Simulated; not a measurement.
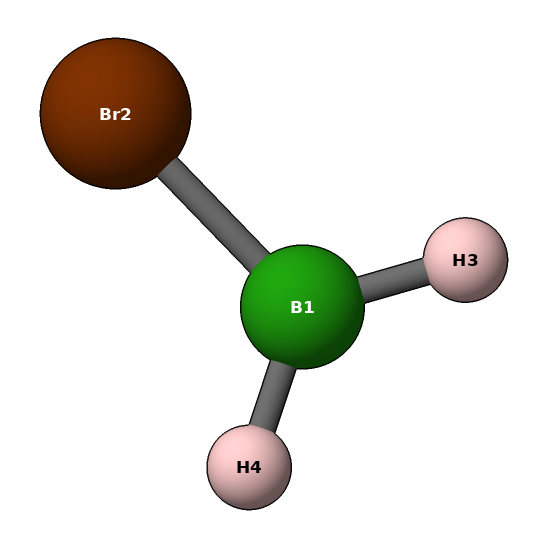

The questions are on Mulliken charges. The geometry was computed by an optimisation with PBE0-D4/def2-TZVP. Properties computed with RKS PBE0-D4/def2-TZVP.

Give the Mulliken charges atom by atom.

| atom | value (e) |
| --- | --- |
| B1 | 0.00 |
| Br2 | −0.08 |
| H3 | 0.04 |
| H4 | 0.04 |

Mulliken values depend strongly on the basis set and can even reverse the polarity of a bond.

Time and hardware: the PBE0-D4/def2-TZVP vibrational analysis behind this (4 atoms in its input) took 13 s of wall time on 4 threads of Intel Xeon at 2.5 GHz. The host was shared, so the time is rough. The program was a development build.
